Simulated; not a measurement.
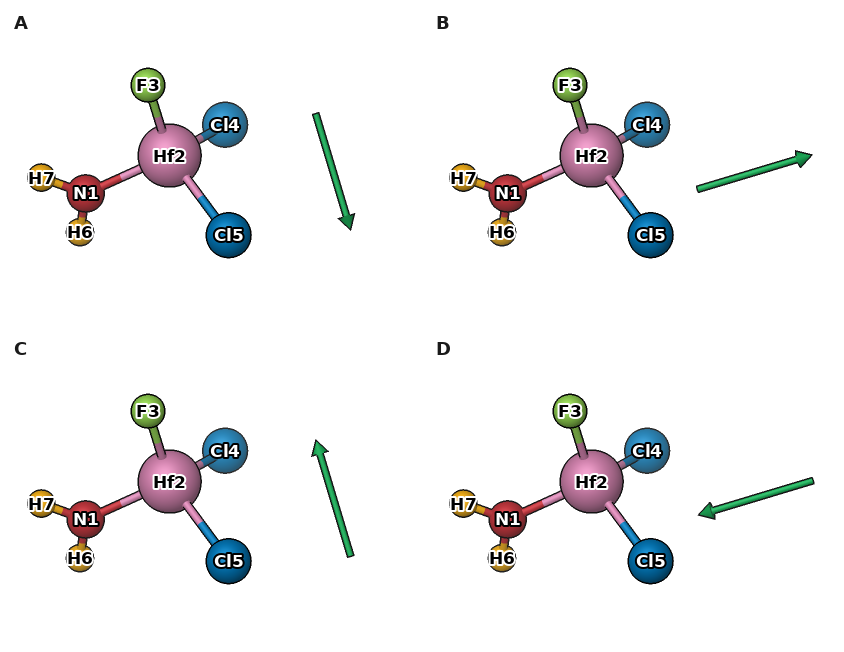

The same molecule four times, each with an arrow. Charge 0, singlet. The geometry was computed by an optimisation with PBE-D4/def2-SVP. No frequency run is at hand to confirm it as a minimum. Properties computed with RKS PBE-D4/def2-SVP, core potentials on Hf.

Question: Which arrow points along the dipole moment, from the negative to the positive end?

Answer: D. The dipole moment is 2.91 D; it points from the side of Cl4, Cl5 to the side of H7 (the outermost atoms at the two ends).

Timing: a run of the calculation behind this (7 atoms in its input) took 40 s (wall time) on 4 threads of Intel Xeon Platinum 8259CL. The host was shared with other jobs. The program was a development build.
